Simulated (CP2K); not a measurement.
**CH4BF (SMILES CBF): a chain of runs**

Wanted: energy and forces (IPEA1-xTB), then energy and forces, then energy and forces, then energy and forces, then energy and gradient, then energy and gradient of CH4BF. 

The results are computed with CP2K 2026.2.

3 further runs of the same task are left out: 1 that didn't finish, 2 set aside as unsound or not needed.

## 1. Starting point

CH4BF has 7 atoms, charge 0, and is taken as a singlet. As SMILES, `CBF`. One bond was lengthened or shortened from a relaxed shape.

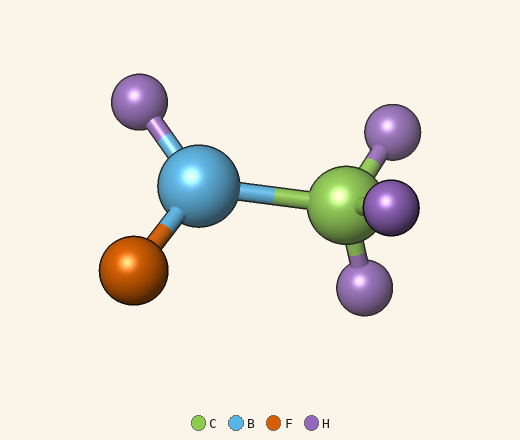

Viewed from a chosen angle; carbon green, boron blue, fluorine orange, hydrogen purple.

## 2. Energy and gradient at IPEA1-xTB (run 1)

File run.inp:

```
&GLOBAL
  PROJECT run
  RUN_TYPE ENERGY_FORCE
  PRINT_LEVEL MEDIUM
&END GLOBAL
&FORCE_EVAL
  METHOD QUICKSTEP
  &DFT
    &QS
      METHOD XTB
      EPS_DEFAULT 1.0E-10
      &XTB
        GFN_TYPE TBLITE
        &TBLITE
          METHOD IPEA1
        &END TBLITE
        CHECK_ATOMIC_CHARGES F
      &END XTB
    &END QS
    # no periodic images
    &POISSON
      PERIODIC NONE
      POISSON_SOLVER ANALYTIC
    &END POISSON
    # SCF settings
    &SCF
      SCF_GUESS ATOMIC
      EPS_SCF 1.0E-06
      MAX_SCF 150
      ADDED_MOS 4
      &DIAGONALIZATION
        ALGORITHM STANDARD
      &END DIAGONALIZATION
      &MIXING
        METHOD DIRECT_P_MIXING
        ALPHA 0.4
      &END MIXING
      &SMEAR ON
        METHOD FERMI_DIRAC
        ELECTRONIC_TEMPERATURE [K] 300
      &END SMEAR
    &END SCF
    &PRINT
      &MOMENTS
        PERIODIC F
        REFERENCE COM
        MAX_MOMENT 1
      &END MOMENTS
      &MO ON
        ENERGIES T
        OCCUPATION_NUMBERS T
        NDIGITS 6
        &EACH
          QS_SCF 0
        &END EACH
        ADD_LAST NUMERIC
      &END MO
      &HIRSHFELD OFF
      &END HIRSHFELD
    &END PRINT
  &END DFT
  # atoms, cell and kinds
  &SUBSYS
    # vacuum box
    &CELL
      ABC 12.6 12.2 12.3
      PERIODIC NONE
    &END CELL
    &COORD
      UNIT bohr
      C     -1.2229892     0.5609331    -0.3329943
      B      1.2233369    -0.9447629     0.4209497
      F      2.3689267    -2.3003390    -1.3271792
      H     -2.5068540    -0.5895379    -1.0121562
      H     -0.8055487     1.8839492    -1.8547530
      H     -2.0623488     1.6126413     1.2142379
      H      2.1497940    -0.9896817     2.4392339
    &END COORD
    &TOPOLOGY
      &CENTER_COORDINATES
      &END CENTER_COORDINATES
    &END TOPOLOGY
  &END SUBSYS
  # extra output
  &PRINT
    &FORCES ON
    &END FORCES
  &END PRINT
&END FORCE_EVAL
```

Started as:

```console
$ OMP_NUM_THREADS=1 cp2k.psmp -i run.inp -o run.out
```

What it wrote:

```text
CP2K| version string:                                       CP2K version 2026.2
[...]
 GLOBAL| Method name                                                        CP2K
[...]
 GLOBAL| Run type                                                   ENERGY_FORCE
[...]
                             - Atoms:                                          7
[...]
                             - Spherical basis functions:                     23
[...]
 Number of electrons:                                                         18
[...]
  *** SCF run converged in    13 steps ***
[...]
  Fermi energy:                                                -0.27351109637334
[...]
 TB_DIPOLE| Moment [Debye]         -0.96252286       0.74019601       0.15115150
 TB_DIPOLE| Derivative [a.u.]       0.00000000       0.00000000       0.00000000
[...]
 ENERGY| Total FORCE_EVAL ( QS ) energy [hartree]            -11.687778112672090
 FORCES| Atomic forces [hartree/bohr]
 FORCES|   Atom     x               y               z               |f|
 FORCES|      1  8.78139521E-02  7.10184509E-02  4.54197556E-02   1.21728652E-01
 FORCES|      2  3.01829576E-03  8.50955170E-04 -6.44712499E-04   3.20154466E-03
 FORCES|      3  5.10198291E-04 -1.79594214E-03 -4.12305327E-03   4.52606659E-03
 FORCES|      4 -9.65046731E-02 -8.42164435E-02 -5.09433891E-02   1.37843354E-01
 FORCES|      5  2.72862042E-03  7.90550526E-03 -5.56491866E-03   1.00454319E-02
 FORCES|      6 -3.11017307E-03  7.43730044E-03  6.28175151E-03   1.02199323E-02
 FORCES|      7  5.54377960E-03 -1.19982609E-03  9.57456635E-03   1.11285846E-02
 FORCES| Sum     2.68882139E-17 -3.72965547E-17 -6.41847686E-17
 FORCES| Total atomic force                                       7.89537432E-17
[...]
```

Run time: 0.46 s. Hardware: 1 thread of Arm Neoverse N1, shared host; peak memory 0.14 GiB.

## 3. Energy and forces at IPEA1-xTB (run 2)

File run.inp:

```
&GLOBAL
   PROJECT run
   RUN_TYPE ENERGY_FORCE
   PRINT_LEVEL MEDIUM
&END GLOBAL
&FORCE_EVAL
   METHOD QUICKSTEP
   &DFT
      &QS
         METHOD XTB
         EPS_DEFAULT 1.0E-10
         &XTB
            GFN_TYPE TBLITE
            &TBLITE
               METHOD IPEA1
            &END TBLITE
            CHECK_ATOMIC_CHARGES F
         &END XTB
      &END QS
      &POISSON
         PERIODIC NONE
         POISSON_SOLVER ANALYTIC
      &END POISSON
      &SCF
         SCF_GUESS ATOMIC
         EPS_SCF 1.0E-06
         MAX_SCF 150
         ADDED_MOS 4
         &DIAGONALIZATION
            ALGORITHM STANDARD
         &END DIAGONALIZATION
         &MIXING
            METHOD DIRECT_P_MIXING
            ALPHA 0.4
         &END MIXING
         &SMEAR ON
            METHOD FERMI_DIRAC
            ELECTRONIC_TEMPERATURE [K] 300
         &END SMEAR
      &END SCF
      &PRINT
         &MOMENTS
            PERIODIC F
            REFERENCE COM
            MAX_MOMENT 1
         &END MOMENTS
         &MO ON
            ENERGIES T
            OCCUPATION_NUMBERS T
            NDIGITS 6
            &EACH
               QS_SCF 0
            &END EACH
            ADD_LAST NUMERIC
         &END MO
         &HIRSHFELD OFF
         &END HIRSHFELD
      &END PRINT
   &END DFT
   &SUBSYS
      &CELL
         ABC 12.6 12.2 12.3
         PERIODIC NONE
      &END CELL
      &COORD
         UNIT bohr
         C     -1.1517578     0.6247624    -0.2953132
         B      1.2945682    -0.8809336     0.4586309
         F      2.4401580    -2.2365098    -1.2894981
         H     -2.5068540    -0.5895379    -1.0121562
         H     -0.7343173     1.9477785    -1.8170718
         H     -1.9911175     1.6764705     1.2519190
         H      2.2210253    -0.9258524     2.4769151
      &END COORD
      &TOPOLOGY
         &CENTER_COORDINATES
         &END CENTER_COORDINATES
      &END TOPOLOGY
   &END SUBSYS
   &PRINT
      &FORCES ON
      &END FORCES
   &END PRINT
&END FORCE_EVAL
```

Started as:

```console
$ OMP_NUM_THREADS=1 cp2k.psmp -i run.inp > run.out 2>&1
```

What it wrote:

```text
CP2K| version string:                                       CP2K version 2026.2
[...]
 GLOBAL| Method name                                                        CP2K
[...]
 GLOBAL| Run type                                                   ENERGY_FORCE
[...]
                             - Atoms:                                          7
[...]
                             - Spherical basis functions:                     23
[...]
 Number of electrons:                                                         18
[...]
  *** SCF run converged in    13 steps ***
[...]
  Fermi energy:                                                -0.27319227673194
[...]
 TB_DIPOLE| Moment [Debye]         -0.96212014       0.73861168       0.15525169
 TB_DIPOLE| Derivative [a.u.]       0.00000000       0.00000000       0.00000000
[...]
 ENERGY| Total FORCE_EVAL ( QS ) energy [hartree]            -11.697864442323349
 FORCES| Atomic forces [hartree/bohr]
 FORCES|   Atom     x               y               z               |f|
 FORCES|      1  3.94784568E-02  2.75928181E-02  1.98267802E-02   5.20865950E-02
 FORCES|      2  1.29050573E-03 -1.13610260E-04 -1.54701459E-03   2.01781230E-03
 FORCES|      3  6.45456397E-04 -1.70458985E-03 -4.05258728E-03   4.44361387E-03
 FORCES|      4 -4.41765028E-02 -3.75995316E-02 -2.33061926E-02   6.25177318E-02
 FORCES|      5  1.44312247E-03  6.59972985E-03 -5.72112048E-03   8.85269767E-03
 FORCES|      6 -4.14088273E-03  6.16953285E-03  5.27965705E-03   9.11508771E-03
 FORCES|      7  5.45984412E-03 -9.44349077E-04  9.52047768E-03   1.10154976E-02
 FORCES| Sum     2.16840434E-17 -8.67361738E-18 -2.13370988E-16
 FORCES| Total atomic force                                       2.14645307E-16
[...]
```

It took 0.44 s on 1 thread of Arm Neoverse N1, shared host; peak memory 0.14 GiB.

## 4. Energy and forces at IPEA1-xTB (run 3)

File job.inp:

```
&GLOBAL
  PROJECT_NAME job
  RUN_TYPE ENERGY_FORCE
  PRINT_LEVEL MEDIUM
&END GLOBAL

&FORCE_EVAL
  METHOD Quickstep
  &DFT
    &QS
      METHOD XTB
      EPS_DEFAULT 1.0E-10
      &XTB
        GFN_TYPE TBLITE
        &TBLITE
          METHOD IPEA1
        &END TBLITE
        CHECK_ATOMIC_CHARGES F
      &END XTB
    &END QS
    &POISSON
      PERIODIC NONE
      POISSON_SOLVER ANALYTIC
    &END POISSON
    &SCF
      SCF_GUESS ATOMIC
      EPS_SCF 1.0E-06
      MAX_SCF 150
      ADDED_MOS 4
      &DIAGONALIZATION
        ALGORITHM STANDARD
      &END DIAGONALIZATION
      &MIXING
        METHOD DIRECT_P_MIXING
        ALPHA 0.4
      &END MIXING
      &SMEAR ON
        METHOD FERMI_DIRAC
        ELECTRONIC_TEMPERATURE [K] 300
      &END SMEAR
    &END SCF
    &PRINT
      &MOMENTS
        PERIODIC F
        REFERENCE COM
        MAX_MOMENT 1
      &END MOMENTS
      &MO ON
        ENERGIES T
        OCCUPATION_NUMBERS T
        NDIGITS 6
        &EACH
          QS_SCF 0
        &END EACH
        ADD_LAST NUMERIC
      &END MO
      &HIRSHFELD OFF
      &END HIRSHFELD
    &END PRINT
  &END DFT
  &SUBSYS
    &CELL
      ABC 12.7 12.2 12.3
      PERIODIC NONE
    &END CELL
    &COORD
      UNIT bohr
      C     -1.0803961     0.6887107    -0.2575621
      B      1.3659299    -0.8169853     0.4963819
      F      2.5115197    -2.1725614    -1.2517470
      H     -2.5068540    -0.5895379    -1.0121562
      H     -0.6629556     2.0117268    -1.7793208
      H     -1.9197558     1.7404189     1.2896700
      H      2.2923871    -0.8619041     2.5146661
    &END COORD
    &TOPOLOGY
      &CENTER_COORDINATES
      &END CENTER_COORDINATES
    &END TOPOLOGY
  &END SUBSYS
  &PRINT
    &FORCES ON
    &END FORCES
  &END PRINT
&END FORCE_EVAL
```

Started as:

```console
$ OMP_NUM_THREADS=1 cp2k.psmp job.inp > job.out
```

What it wrote:

```text
CP2K| version string:                                       CP2K version 2026.2
[...]
 GLOBAL| Method name                                                        CP2K
[...]
 GLOBAL| Run type                                                   ENERGY_FORCE
[...]
                             - Atoms:                                          7
[...]
                             - Spherical basis functions:                     23
[...]
 Number of electrons:                                                         18
[...]
  *** SCF run converged in    13 steps ***
[...]
  Fermi energy:                                                -0.27356414673347
[...]
 TB_DIPOLE| Moment [Debye]         -0.96203025       0.73855573       0.15955228
 TB_DIPOLE| Derivative [a.u.]       0.00000000       0.00000000       0.00000000
[...]
 ENERGY| Total FORCE_EVAL ( QS ) energy [hartree]            -11.701342465582442
 FORCES| Atomic forces [hartree/bohr]
 FORCES|   Atom     x               y               z               |f|
 FORCES|      1  5.47220116E-03 -3.10963888E-03  1.79560049E-03   6.54515245E-03
 FORCES|      2 -4.42436166E-04 -1.02527401E-03 -2.44189795E-03   2.68510748E-03
 FORCES|      3  7.89051930E-04 -1.61832052E-03 -3.99722211E-03   4.38398778E-03
 FORCES|      4 -6.24674164E-03 -3.90986833E-03 -3.28489622E-03   8.06841959E-03
 FORCES|      5  2.08336785E-04  5.37500462E-03 -5.91520860E-03   7.99523431E-03
 FORCES|      6 -5.14812453E-03  4.99303549E-03  4.36424837E-03   8.39525184E-03
 FORCES|      7  5.36771247E-03 -7.04938369E-04  9.47937602E-03   1.09164026E-02
 FORCES| Sum     4.77048956E-17 -6.72205347E-18  2.94902991E-17
 FORCES| Total atomic force                                       5.64855805E-17
[...]
```

Run time: 0.47 s. Hardware: 1 thread of Arm Neoverse N1, shared host; peak memory 0.14 GiB.

(Continued in part 2 of 2.)
